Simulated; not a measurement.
# The band structure of honeycomb ZnO 3 layers

Honeycomb ZnO 3 layers, a = 3.355 Å in the plane. These bands were taken from a PBE calculation by the program (a plane-wave cutoff of 420 eV and 18 × 18 × 1 k-points). Zero is the top of the valence band.

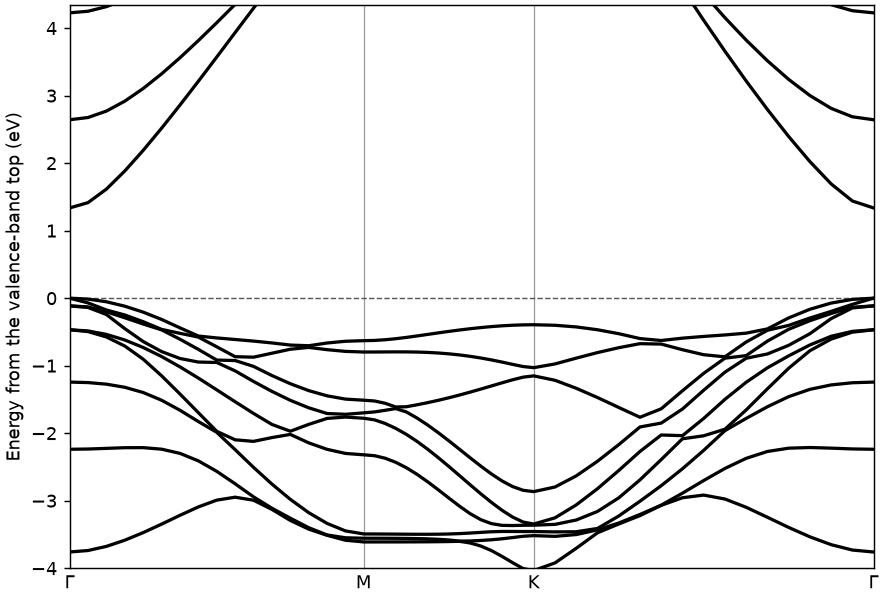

## Read from the plot

1. Where on the path is the highest filled state?
2. Where is the bottom of the conduction band?
3. Is the gap on this path direct, and how large is it?

## Answers

1. At Γ.
2. At Γ.
3. Direct, 1.34 eV.

Gaps from PBE tend to fall short of measured ones, often by a third or more.

Measured cost: 55 s on 2 threads of Intel Xeon at 2.50GHz (Skylake/Cascade Lake), shared host (SCF, bands and DOS, PBE-D3(BJ), ZnO, 6 atoms, k-mesh 18×18×1, cutoff 420 eV).
